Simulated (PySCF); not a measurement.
# C₂H₈OSeSi: core binding energies at several levels of theory

How much do the core binding energies of C₂H₈OSeSi (`CC[Si@@H](O)[SeH]`) depend on the level of theory, and what does each level cost?

Computed with PySCF 2.14.0, with density-fitted response routines of our own, on a single molecule in the gas phase. Atoms are numbered from 0 throughout.

## (1) The molecule as given

13 atoms, charge 0, multiplicity 1; geometry from: GFN2-xTB. The atoms were then displaced at random by about 0.01 Å, so the start is not that level's minimum.

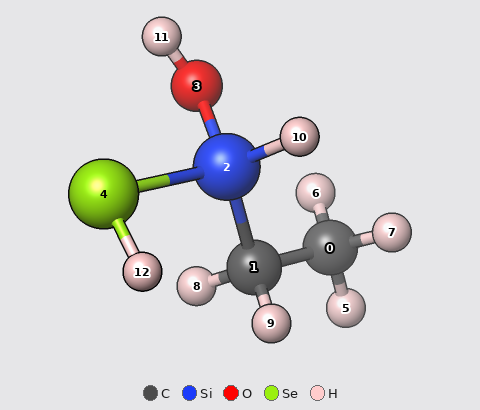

The starting geometry (carbon dark grey, silicon blue, oxygen red, selenium green, hydrogen pink), atoms numbered.

## (2) Optimising the geometry at PBE0-D3(BJ)/def2-SVP

What the job is given:

```
{"job": {"xc": "PBE0", "basis": "def2-SVP", "d3": "d3bj", "grid": 1, "shake": 0.01, "kind": "geom"}, "charge": 0, "multiplicity": 1}
C     -1.814720     0.186420     0.312270
C     -0.632410     0.193470    -0.620670
Si     0.972560    -0.055600     0.323300
O      0.921460    -1.483940     1.069760
Se     2.794460    -0.177370    -1.120900
H     -2.759640     0.337320    -0.262250
H     -1.884370    -0.721140     0.864870
H     -1.748040     1.035370     1.015800
H     -0.748620    -0.594840    -1.334230
H     -0.589810     1.132220    -1.167090
H      1.288760     1.007100     1.297760
H      1.662970    -1.980050     1.352850
H      2.543230     1.104160    -1.741790
```

On the command line:

```bash
$ OMP_NUM_THREADS=1 python probes_run.py task.json out
```

The driver reads the jobs from task.json and runs them one after another.

The program printed:

```text
step   0  E = -2846.29227571  max force = 0.031564
step   1  E = -2846.29846468  max force = 0.009725
step   2  E = -2846.29962782  max force = 0.003041
step   3  E = -2846.30005920  max force = 0.002206
step   4  E = -2846.30033309  max force = 0.003168
step   5  E = -2846.30062946  max force = 0.003065
step   6  E = -2846.30081220  max force = 0.002272
step   7  E = -2846.30100507  max force = 0.002359
step   8  E = -2846.30112144  max force = 0.001657
step   9  E = -2846.30125443  max force = 0.001796
step  10  E = -2846.30140254  max force = 0.001675
step  11  E = -2846.30152889  max force = 0.001608
step  12  E = -2846.30160105  max force = 0.001229
step  13  E = -2846.30164738  max force = 0.000474
step  14  E = -2846.30164278  max force = 0.000705
step  15  E = -2846.30164638  max force = 0.000767
step  16  E = -2846.30164892  max force = 0.000432
optimisation converged
```

Wall time 2.4 min (1 thread of Arm Neoverse V1, shared host); peak memory 0.51 GiB.

The steps of the relaxation:

```csv
step,energy from step 0 (eV),largest force component (eV/Å)
0,0.0000,1.6231
1,-0.1684,0.5001
2,-0.2001,0.1564
3,-0.2118,0.1134
4,-0.2193,0.1629
5,-0.2273,0.1576
6,-0.2323,0.1168
7,-0.2375,0.1213
8,-0.2407,0.0852
9,-0.2443,0.0924
10,-0.2484,0.0861
11,-0.2518,0.0827
12,-0.2538,0.0632
13,-0.2550,0.0244
14,-0.2549,0.0363
15,-0.2550,0.0394
16,-0.2551,0.0222
```

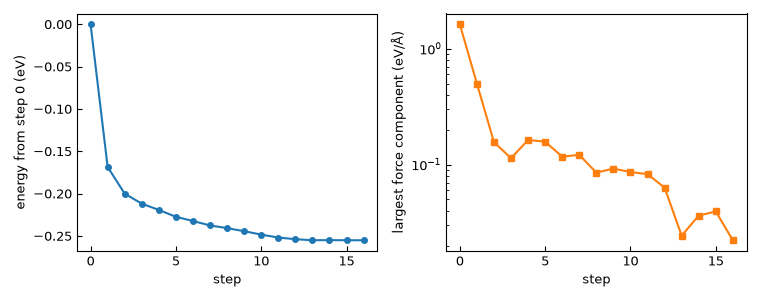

Energy and largest force along the relaxation.

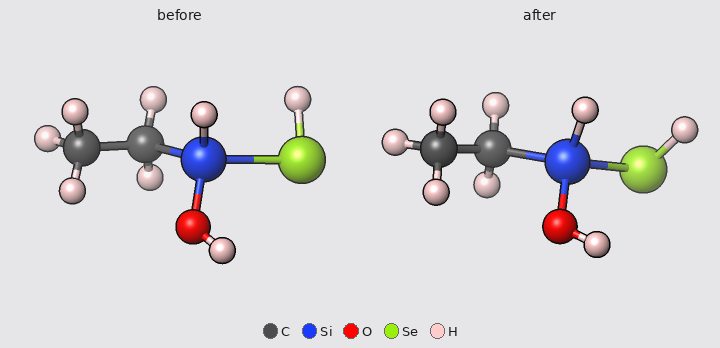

Before and after, at one scale.

Close pairs (by a distance rule), those that changed most:

```csv
bond,before (Å),after (Å),change (Å)
Si2–O3,1.612,1.667,+0.055
C0–H6,1.065,1.100,+0.036
C1–H8,1.070,1.104,+0.035
Si2–Se4,2.328,2.295,-0.033
O3–H11,0.936,0.962,+0.026
Se4–H12,1.446,1.469,+0.023
C0–C1,1.506,1.527,+0.021
Si2–H10,1.476,1.496,+0.020
```

The end geometry stands in the next job.

| at the end point | value |
| --- | --- |
| point group (found at 0.08 Å tolerance) | C1 |
| rotational constants (GHz, main isotopes) | 4.944, 1.119, 0.970 |
| dipole moment (D) | 1.01 |

## (3) Core-electron binding energies: SCAN, X2C

What the job is given:

```
{"job": {"kind": "xps"}, "charge": 0, "multiplicity": 1}
C     -1.654952     0.279672     1.005371
C     -0.795040     0.182837    -0.252602
Si     1.019343    -0.065224     0.105655
O      1.107232    -1.410768     1.086631
Se     2.175355    -0.386904    -1.850652
H     -2.721143     0.400712     0.758373
H     -1.552809    -0.624336     1.624443
H     -1.362980     1.139473     1.629518
H     -1.125125    -0.658049    -0.887487
H     -0.889004     1.088559    -0.875971
H      1.637803     1.127452     0.763114
H      1.980612    -1.795545     1.206103
H      3.257309     0.523265    -1.450585
```

Method: delta-SCF UKS SCAN, pcX-2 on the ionised atom, pcseg-1 elsewhere, spin-free X2C.

The program printed:

```text
ground state, core basis on atom 0 (C), 158 functions
  cycle   1  E = -2869.65576166  |g| = 7.96e-01
  cycle   2  E = -2869.34980018  |g| = 1.44e+00
  cycle   3  E = -2869.78640320  |g| = 1.85e-01
  cycle   4  E = -2869.79432342  |g| = 5.99e-02
  cycle   5  E = -2869.79523747  |g| = 1.41e-02
  cycle   6  E = -2869.79529486  |g| = 3.26e-03
  cycle   7  E = -2869.79530168  |g| = 1.10e-03
  cycle   8  E = -2869.79529765  |g| = 4.79e-04
  E(ground) = -2869.84418533 Eh
hole in C 1s of atom 0
  cycle   1  E = -2858.55358034  |g| = 1.50e+00
  cycle   2  E = -2856.97544842  |g| = 2.12e+00
  cycle   3  E = -2858.98051726  |g| = 4.58e-01
  cycle   4  E = -2859.07173506  |g| = 2.59e-01
  cycle   5  E = -2859.10853892  |g| = 9.92e-02
  cycle   6  E = -2859.11329315  |g| = 3.55e-02
  cycle   7  E = -2859.11377121  |g| = 1.34e-02
  cycle   8  E = -2859.11385156  |g| = 4.80e-03
  cycle   9  E = -2859.11386596  |g| = 1.86e-03
  cycle  10  E = -2859.11387112  |g| = 9.58e-04
  cycle  11  E = -2859.11387265  |g| = 2.39e-04
  E(ion) = -2859.16232283 Eh   <S^2> = 0.7687   hole on atom = 1.000   binding energy = 290.668 eV
ground state, core basis on atom 1 (C), 158 functions
  cycle   1  E = -2869.79631712  |g| = 5.86e-02
  cycle   2  E = -2869.79625597  |g| = 2.44e-02
  cycle   3  E = -2869.79630046  |g| = 2.06e-02
  cycle   4  E = -2869.79640448  |g| = 1.47e-03
  cycle   5  E = -2869.79640443  |g| = 3.04e-04
  E(ground) = -2869.84572590 Eh
hole in C 1s of atom 1
  cycle   1  E = -2858.55446628  |g| = 1.51e+00
  cycle   2  E = -2857.76673758  |g| = 1.88e+00
  cycle   3  E = -2859.07281457  |g| = 3.49e-01
  cycle   4  E = -2859.11632223  |g| = 1.49e-01
  cycle   5  E = -2859.12870909  |g| = 5.48e-02
  cycle   6  E = -2859.13038702  |g| = 9.40e-03
  cycle   7  E = -2859.13041582  |g| = 7.64e-03
  cycle   8  E = -2859.13044261  |g| = 2.66e-03
  cycle   9  E = -2859.13044550  |g| = 1.03e-03
  cycle  10  E = -2859.13044670  |g| = 5.43e-04
  cycle  11  E = -2859.13044778  |g| = 1.21e-04
  E(ion) = -2859.17903322 Eh   <S^2> = 0.7686   hole on atom = 1.000   binding energy = 290.255 eV
ground state, core basis on atom 2 (Si), 169 functions
  cycle   1  E = -2869.89916853  |g| = 2.89e-01
  cycle   2  E = -2869.89915400  |g| = 5.00e-02
  cycle   3  E = -2869.89897563  |g| = 4.74e-02
  cycle   4  E = -2869.89948602  |g| = 9.48e-03
  cycle   5  E = -2869.89951992  |g| = 1.07e-03
  cycle   6  E = -2869.89952061  |g| = 2.73e-04
  E(ground) = -2869.90589549 Eh
hole in Si 1s of atom 2
  cycle   1  E = -2800.94278916  |g| = 4.35e+00
  cycle   2  E = -2800.33889929  |g| = 2.44e+00
  cycle   3  E = -2801.06613464  |g| = 1.13e+00
  cycle   4  E = -2801.92059198  |g| = 3.61e-01
  cycle   5  E = -2802.00278128  |g| = 8.46e-02
  cycle   6  E = -2802.00581568  |g| = 4.54e-02
  cycle   7  E = -2802.00704536  |g| = 1.61e-02
  cycle   8  E = -2802.00715307  |g| = 6.31e-03
  cycle   9  E = -2802.00716824  |g| = 2.33e-03
  cycle  10  E = -2802.00717124  |g| = 6.19e-04
  cycle  11  E = -2802.00717082  |g| = 2.91e-04
  E(ion) = -2802.02138068 Eh   <S^2> = 0.7525   hole on atom = 1.000   binding energy = 1847.232 eV
hole in Si 2p of atom 2
  cycle   1  E = -2865.60805897  |g| = 1.25e+00
  cycle   2  E = -2865.02090576  |g| = 1.44e+00
  cycle   3  E = -2865.79073972  |g| = 4.53e-01
  cycle   4  E = -2865.93078231  |g| = 1.19e-01
  cycle   5  E = -2865.93886900  |g| = 5.46e-02
  cycle   6  E = -2865.94025808  |g| = 2.33e-02
  cycle   7  E = -2865.94046843  |g| = 6.95e-03
  cycle   8  E = -2865.94048971  |g| = 2.17e-03
  cycle   9  E = -2865.94049488  |g| = 6.38e-04
  cycle  10  E = -2865.94049351  |g| = 2.29e-04
  E(ion) = -2865.95774340 Eh   <S^2> = 0.7521   hole on atom = 1.003   binding energy = 107.435 eV
  2p3/2 = 107.263 eV   2p1/2 = 107.889 eV
ground state, core basis on atom 3 (O), 158 functions
  cycle   1  E = -2869.82816454  |g| = 1.01e-01
  cycle   2  E = -2869.82728843  |g| = 8.15e-02
  cycle   3  E = -2869.82793580  |g| = 5.90e-02
  cycle   4  E = -2869.82855448  |g| = 5.78e-03
  cycle   5  E = -2869.82856838  |g| = 9.64e-04
  cycle   6  E = -2869.82856629  |g| = 1.68e-04
  E(ground) = -2869.87416093 Eh
hole in O 1s of atom 3
  cycle   1  E = -2849.22140320  |g| = 2.22e+00
  cycle   2  E = -2847.43797516  |g| = 2.53e+00
  cycle   3  E = -2849.75767187  |g| = 6.87e-01
  cycle   4  E = -2849.95034128  |g| = 3.63e-01
  cycle   5  E = -2850.03011812  |g| = 1.31e-01
  cycle   6  E = -2850.04152497  |g| = 3.17e-02
  cycle   7  E = -2850.04217353  |g| = 1.08e-02
  cycle   8  E = -2850.04223544  |g| = 3.68e-03
  cycle   9  E = -2850.04224363  |g| = 8.87e-04
  cycle  10  E = -2850.04224506  |g| = 3.76e-04
  E(ion) = -2850.08800291 Eh   <S^2> = 0.7617   hole on atom = 1.000   binding energy = 538.409 eV
```

Run time: 41 s. Hardware: 1 thread of Arm Neoverse V1, shared host; peak memory 0.62 GiB.

The holes in one table. −ε is the ground-state orbital energy:

```csv
hole,stands for,environment,ΔSCF (eV; 2p as the shell's mean),−ε (eV),⟨S²⟩
C1s on C0,C0,methyl carbon,290.67,273.6,0.769
C1s on C1,C1,sp3 CH2 bonded to Si,290.26,273.6,0.769
Si1s on Si2,Si2,"silicon bonded to C, O, Se, H",1847.23,1794.2,0.752
Si2p on Si2,Si2,"silicon bonded to C, O, Se, H",107.47,96.9,0.752
O1s on O3,O3,"oxygen bonded to Si, H",538.41,516.7,0.762
```

With the spin-orbit splitting: Si2 2p3/2 107.26, 2p1/2 107.89 eV. The table gives each 2p level as the mean over the whole 2p shell (two parts 2p3/2, one part 2p1/2), which differs a little from the single hole in the log.

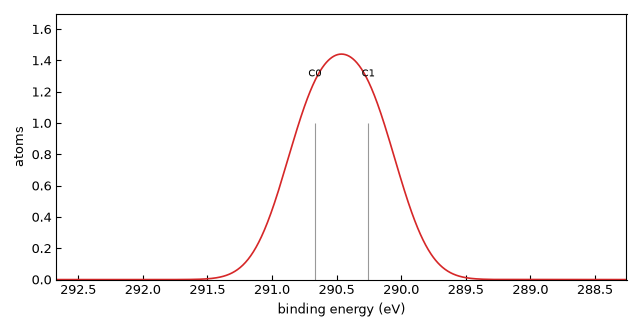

The C1s photoelectron lines, weighted by the number of atoms. Lines are broadened to a width of 0.60 eV (Gaussian).

## (4) Core holes by ΔSCF: B3LYP, X2C

Same as in step 3 but for these lines:

```diff
@@ -1,2 +1,2 @@
-{"job": {"kind": "xps"}, "charge": 0, "multiplicity": 1}
+{"job": {"kind": "xps", "xc": "B3LYP"}, "charge": 0, "multiplicity": 1}
 C     -1.654952     0.279672     1.005371
```

With the program's defaults for keys left out, this is: delta-SCF UKS B3LYP, pcX-2 on the ionised atom, pcseg-1 elsewhere, spin-free X2C.

The program printed:

```text
ground state, core basis on atom 0 (C), 158 functions
  cycle   1  E = -2869.69203658  |g| = 7.73e-01
  cycle   2  E = -2869.47389243  |g| = 1.30e+00
  cycle   3  E = -2869.81392864  |g| = 1.31e-01
  cycle   4  E = -2869.81775619  |g| = 4.59e-02
  cycle   5  E = -2869.81828666  |g| = 9.08e-03
  cycle   6  E = -2869.81830649  |g| = 2.54e-03
  cycle   7  E = -2869.81831303  |g| = 6.48e-04
  cycle   8  E = -2869.81831066  |g| = 1.30e-04
  E(ground) = -2869.82189663 Eh
hole in C 1s of atom 0
  cycle   1  E = -2858.58028904  |g| = 1.51e+00
  cycle   2  E = -2858.03308409  |g| = 1.74e+00
  cycle   3  E = -2859.10014913  |g| = 2.69e-01
  cycle   4  E = -2859.12846475  |g| = 8.52e-02
  cycle   5  E = -2859.13221107  |g| = 3.20e-02
  cycle   6  E = -2859.13274147  |g| = 8.06e-03
  cycle   7  E = -2859.13276670  |g| = 3.08e-03
  cycle   8  E = -2859.13277192  |g| = 1.22e-03
  cycle   9  E = -2859.13277325  |g| = 4.45e-04
  E(ion) = -2859.13632994 Eh   <S^2> = 0.7599   hole on atom = 1.000   binding energy = 290.769 eV
ground state, core basis on atom 1 (C), 158 functions
  cycle   1  E = -2869.81896140  |g| = 4.15e-02
  cycle   2  E = -2869.81894305  |g| = 1.43e-02
  cycle   3  E = -2869.81894216  |g| = 1.44e-02
  cycle   4  E = -2869.81899360  |g| = 9.11e-04
  cycle   5  E = -2869.81899187  |g| = 3.01e-04
  E(ground) = -2869.82279370 Eh
hole in C 1s of atom 1
  cycle   1  E = -2858.58248060  |g| = 1.52e+00
  cycle   2  E = -2857.99372927  |g| = 1.78e+00
  cycle   3  E = -2859.11714772  |g| = 2.73e-01
  cycle   4  E = -2859.14633707  |g| = 8.44e-02
  cycle   5  E = -2859.14990956  |g| = 3.12e-02
  cycle   6  E = -2859.15037317  |g| = 7.99e-03
  cycle   7  E = -2859.15039814  |g| = 2.83e-03
  cycle   8  E = -2859.15040125  |g| = 8.62e-04
  cycle   9  E = -2859.15040371  |g| = 3.51e-04
  E(ion) = -2859.15413231 Eh   <S^2> = 0.7600   hole on atom = 1.000   binding energy = 290.309 eV
ground state, core basis on atom 2 (Si), 169 functions
  cycle   1  E = -2869.89374661  |g| = 1.67e-01
  cycle   2  E = -2869.89381874  |g| = 4.61e-02
  cycle   3  E = -2869.89390619  |g| = 2.99e-02
  cycle   4  E = -2869.89410474  |g| = 5.58e-03
  cycle   5  E = -2869.89411527  |g| = 5.43e-04
  cycle   6  E = -2869.89411255  |g| = 1.59e-04
  E(ground) = -2869.89725727 Eh
hole in Si 1s of atom 2
  cycle   1  E = -2800.97558514  |g| = 4.39e+00
  cycle   2  E = -2800.78311197  |g| = 2.27e+00
  cycle   3  E = -2801.44692753  |g| = 9.52e-01
  cycle   4  E = -2801.98899943  |g| = 3.27e-01
  cycle   5  E = -2802.05684364  |g| = 6.25e-02
  cycle   6  E = -2802.05817979  |g| = 3.68e-02
  cycle   7  E = -2802.05871567  |g| = 1.05e-02
  cycle   8  E = -2802.05876811  |g| = 2.35e-03
  cycle   9  E = -2802.05877190  |g| = 6.98e-04
  cycle  10  E = -2802.05877288  |g| = 1.77e-04
  E(ion) = -2802.06196024 Eh   <S^2> = 0.7518   hole on atom = 1.000   binding energy = 1845.892 eV
hole in Si 2p of atom 2
  cycle   1  E = -2865.60724911  |g| = 1.24e+00
  cycle   2  E = -2865.28523611  |g| = 1.27e+00
  cycle   3  E = -2865.86222791  |g| = 3.42e-01
  cycle   4  E = -2865.93893384  |g| = 8.20e-02
  cycle   5  E = -2865.94288070  |g| = 2.52e-02
  cycle   6  E = -2865.94320067  |g| = 7.31e-03
  cycle   7  E = -2865.94322361  |g| = 2.30e-03
  cycle   8  E = -2865.94322713  |g| = 7.91e-04
  cycle   9  E = -2865.94322666  |g| = 2.68e-04
  E(ion) = -2865.94636875 Eh   <S^2> = 0.7528   hole on atom = 1.002   binding energy = 107.509 eV
  2p3/2 = 107.256 eV   2p1/2 = 107.878 eV
ground state, core basis on atom 3 (O), 158 functions
  cycle   1  E = -2869.84969526  |g| = 6.95e-02
  cycle   2  E = -2869.84949000  |g| = 4.46e-02
  cycle   3  E = -2869.84966141  |g| = 3.51e-02
  cycle   4  E = -2869.84987905  |g| = 4.08e-03
  cycle   5  E = -2869.84988050  |g| = 4.83e-04
  E(ground) = -2869.85311927 Eh
hole in O 1s of atom 3
  cycle   1  E = -2849.25802998  |g| = 2.23e+00
  cycle   2  E = -2848.06731306  |g| = 2.43e+00
  cycle   3  E = -2849.90991665  |g| = 5.20e-01
  cycle   4  E = -2850.01627703  |g| = 2.83e-01
  cycle   5  E = -2850.06879231  |g| = 7.41e-02
  cycle   6  E = -2850.07213766  |g| = 1.71e-02
  cycle   7  E = -2850.07232439  |g| = 5.27e-03
  cycle   8  E = -2850.07233969  |g| = 1.83e-03
  cycle   9  E = -2850.07234205  |g| = 4.77e-04
  E(ion) = -2850.07534446 Eh   <S^2> = 0.7569   hole on atom = 1.000   binding energy = 538.181 eV
```

Wall time 57 s (1 thread of Arm Neoverse V1, shared host); peak memory 0.74 GiB.

The holes in one table. −ε is the ground-state orbital energy:

```csv
hole,stands for,environment,ΔSCF (eV; 2p as the shell's mean),−ε (eV),⟨S²⟩
C1s on C0,C0,methyl carbon,290.77,276.9,0.760
C1s on C1,C1,sp3 CH2 bonded to Si,290.31,276.8,0.760
Si1s on Si2,Si2,"silicon bonded to C, O, Se, H",1845.89,1803.7,0.752
Si2p on Si2,Si2,"silicon bonded to C, O, Se, H",107.46,99.5,0.753
O1s on O3,O3,"oxygen bonded to Si, H",538.18,520.9,0.757
```

With the spin-orbit splitting: Si2 2p3/2 107.26, 2p1/2 107.88 eV. The table gives each 2p level as the mean over the whole 2p shell (two parts 2p3/2, one part 2p1/2), which differs a little from the single hole in the log.

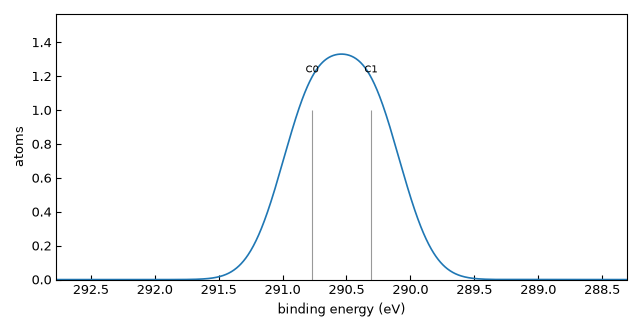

The C1s photoelectron lines, weighted by the number of atoms. Lines are broadened to a width of 0.60 eV (Gaussian).

(Part 1 of 3 ends here.)
